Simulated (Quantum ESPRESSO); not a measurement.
# Bands of CF along high-symmetry lines

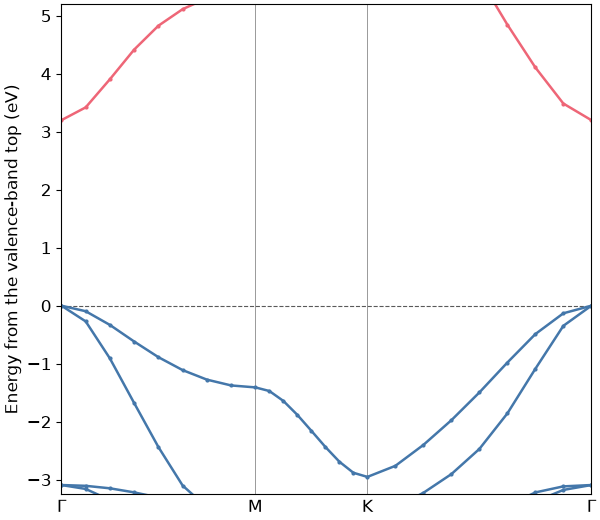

A single layer of CF with a hexagonal cell, 3.2 Å from its lowest to its highest nuclei, a = 2.606 Å in the plane. The bands below were computed with PBE in Quantum ESPRESSO (a plane-wave cutoff of 1007 eV). Dots are the computed points. Zero is the top of the valence band.

Both band edges lie at Γ on this path. The smallest gap on the path, 3.20 eV, is a vertical one to within 0.01 eV. PBE as a rule gives too small a gap, so the measured one is probably larger.

| point | highest filled (eV) | lowest empty (eV) | difference (eV) |
| --- | --- | --- | --- |
| Γ | 0.00 | 3.20 | 3.20 |
| M | −1.41 | 5.46 | 6.87 |
| K | −2.95 | 8.92 | 11.87 |

Some of these levels lie outside the frame of the plot.

Wall times in the study that this comes from, which may hold more runs than are used here (Quantum ESPRESSO's pw.x, PBE, CF, 4 atoms, cutoff 74 Ry), all on 4 MPI ranks of Arm Neoverse V1, shared host:

| run | k-mesh | wall time |
| --- | --- | --- |
| SCF | 15×15×1 | 14 s |
| bands at fixed density | – | 5.2 s |

Each time is that of one step. Some steps read the files of earlier runs, which need not all be listed here.

[This study's Quantum ESPRESSO runs used version 7.5.]
